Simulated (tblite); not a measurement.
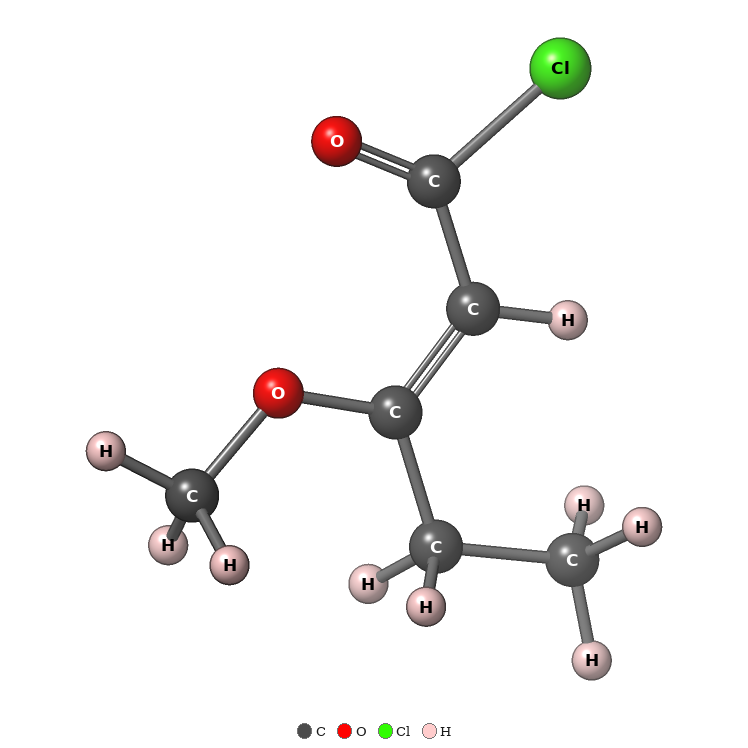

Orthographic view. Distant atoms are faded towards the background colour. Computed geometry: GFN2-xTB optimisation. A GFN2-xTB frequency run at this geometry shows a minimum.

Give the standard InChI.

InChI=1S/C6H9ClO2/c1-3-5(9-2)4-6(7)8/h4H,3H2,1-2H3/b5-4-

Cost: the GFN2-xTB harmonic vibrations run behind this (18 atoms in its input) took 0.55 s (wall time) on one thread of Arm Neoverse V2, with a peak memory of 0.17 GiB. The host was shared, so the time is rough.
